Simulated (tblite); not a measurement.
C4H14BNSi2: frequency calculation

System: C4H14BNSi2.
Method: GFN2-xTB harmonic vibrations, gas phase (tblite 0.8.0).

It belongs to a series of runs on one base structure; here: H on C replaced by CH3.

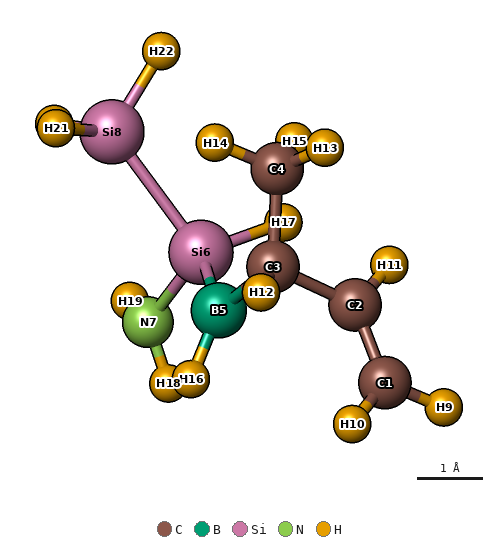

Figure 1. The structure (ball-and-stick view, seen at a tilt; atoms are numbered from 1 in the order of the input).

## The input
```
{"job": {"kind": "ir", "xc": "GFN2-xTB", "basis": "xTB"}, "charge": 0, "multiplicity": 1}
C     -2.959543     1.391785     0.172555
C     -2.118443     0.464200    -0.266411
C     -1.387989    -0.518608     0.609659
C     -1.084695    -1.820906    -0.124803
B     -0.219950     0.514442     0.846773
Si     1.303271     0.604758    -0.367821
N      2.310831     1.945784     0.091481
Si     2.753198    -1.212596    -0.306673
H     -3.452326     2.079815    -0.493903
H     -3.203419     1.485555     1.218097
H     -1.892173     0.397226    -1.322437
H     -1.993852    -0.735428     1.493110
H     -2.003567    -2.357749    -0.359972
H     -0.463193    -2.464899     0.494563
H     -0.550968    -1.629951    -1.053475
H     -0.326253     1.221728     1.777758
H      0.896031     0.747682    -1.803010
H      1.882743     2.835352     0.291059
H      3.179244     2.099907    -0.394905
H      4.172036    -0.856362    -0.420173
H      2.645670    -2.014299     0.918645
H      2.502936    -2.158049    -1.401752
```

The first line tells a small driver script what to run in tblite; the rest is the geometry in Å.

Hardware: 1 CPU thread, shared host.

Command:
```bash
OMP_NUM_THREADS=1 python <driver script> task.json out
```

## The program's output
```
mode    cm-1     km/mol
  1      17.2      4.65
  2      30.3      0.44
  3      52.2      0.05
  4      67.2      1.20
  5     117.9      1.09
  6     154.4      1.06
  7     166.8      1.81
  8     186.9      7.36
  9     216.9      6.12
 10     225.7      0.38
 11     238.9     27.71
 12     300.6      4.55
 13     371.7      2.15
 14     421.8     22.03
 15     426.0     23.02
 16     442.2      6.64
 17     502.5      0.88
 18     520.5    165.14
 19     593.1     42.54
 20     599.3     91.62
 21     662.5     18.65
 22     671.4    127.49
 23     698.3    106.13
 24     791.6    716.40
 25     815.6      7.70
 26     823.3     88.49
 27     828.1    156.33
 28     855.1     41.89
 29     859.7    154.07
 30     879.9     20.07
 31     905.2      8.37
 32     988.8      6.47
 33     993.8     25.25
 34    1018.8     19.68
 35    1114.5     33.05
 36    1141.3      5.56
 37    1153.0     15.95
 38    1191.8      2.36
 39    1281.3      3.20
 40    1323.0      2.27
 41    1410.9      1.28
 42    1417.2      1.06
 43    1499.9      4.92
 44    1507.7      6.02
 45    1544.2     37.49
 46    1664.2      5.65
 47    1941.9    362.67
 48    2202.5    455.85
 49    2206.4    362.24
 50    2215.7    169.74
 51    2613.8    119.24
 52    2949.1     43.50
 53    3007.0     49.81
 54    3025.9     38.80
 55    3032.3     26.72
 56    3055.3     38.59
 57    3098.1     15.36
 58    3122.1     45.22
 59    3470.4      0.13
 60    3500.8      2.91
```

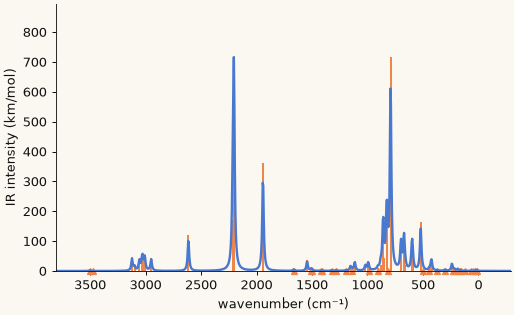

Figure 2. Harmonic infrared spectrum, unscaled: sticks (degenerate modes added up, dark ones marked on the axis) with a Lorentzian envelope of 16 cm⁻¹ full width, scaled to the tallest stick. 60 modes from 17 to 3501 cm⁻¹, none imaginary. The strongest line is at 792 cm⁻¹ (716 km/mol).

## Results in brief

| quantity | value |
| --- | --- |
| outcome | converged |
| total energy | −632.8661 eV |
| zero-point energy | 104.5510 kcal/mol |
| wall time | 1.9 s |
| peak memory | 0.19 GiB |

Hardware used: one thread of Arm Neoverse N1. The machine was shared with other jobs.
